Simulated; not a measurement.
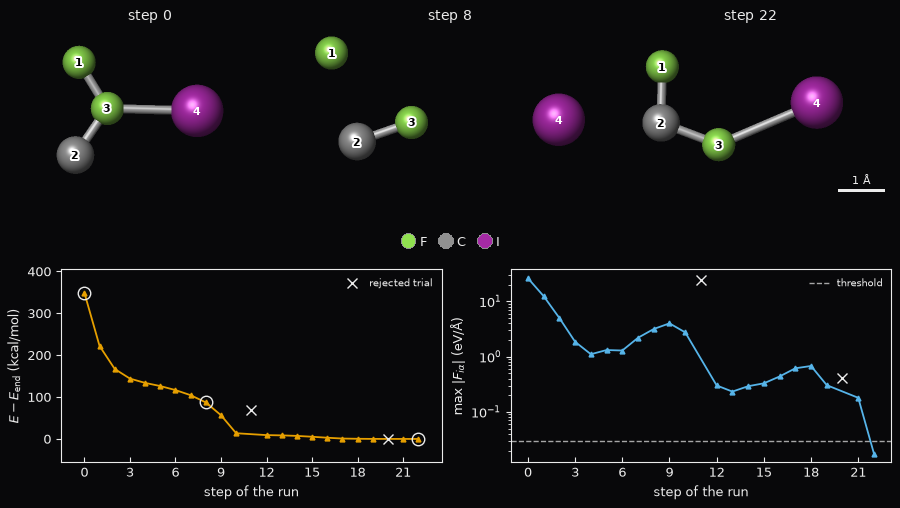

Frames of a relaxation of CIF₂ (charge +1), marked on the history of the run. Style: ball-and-stick. Shown face on.



These are results of an electronic-structure code, RKS PBE-D4/def2-SVP, not measurements. Set-up: force threshold 0.03 eV/Å; at most 250 steps.

### Describe the path.

Over 20 accepted moves (22 points after the start) the energy falls by 348.9 kcal/mol. Largest force component: 26 eV/Å at the start, 0.018 eV/Å at the end. The line search rejected the trial steps at points 11, 20 of the run, counted from 0. F3 moves most after the best rigid fit: 0.84 Å. Largest moves by element: F 0.84 Å, C 0.78 Å, I 0.48 Å. Some distances before and after: F1–F3 1.200 → 2.132 Å, F1–C2 2.061 → 1.245 Å, F1–I4 2.827 → 3.514 Å, C2–I4 2.871 → 3.481 Å. New bonds form, among them: F1–C2 (2.06 → 1.25 Å). Bonds break, among them: F1–F3 (1.20 → 2.13 Å). Among the angles between lasting bonds that change: C2–F3–I4 122.9° → 135.9°. Cost: 37 s on 2 threads of Intel Xeon Platinum 8259CL @ 2.50GHz, on a shared host. From step 0 to 8: I4 moves most (1.38 Å), energy −261.6 kcal/mol. From step 8 to 22: I4 moves most (0.98 Å), energy −87.3 kcal/mol.

```tsv
step	E − E(0), kcal/mol	largest force component, eV/Å	note
0	0.00	26.2203	
1	-126.87	12.4241	
2	-181.79	4.9975	
3	-204.73	1.8563	
4	-215.01	1.1070	
5	-222.57	1.3174	
6	-232.13	1.2923	
7	-244.36	2.1984	
8	-261.58	3.1686	
9	-292.19	4.0071	
10	-335.25	2.7504	
11	-278.88	24.6516	rejected
12	-339.68	0.3012	
13	-340.35	0.2334	
14	-341.59	0.2919	
15	-343.61	0.3293	
16	-345.95	0.4383	
17	-347.92	0.6158	
18	-348.47	0.6782	
19	-348.77	0.3051	
20	-348.64	0.4115	rejected
21	-348.84	0.1802	
22	-348.89	0.0176
```
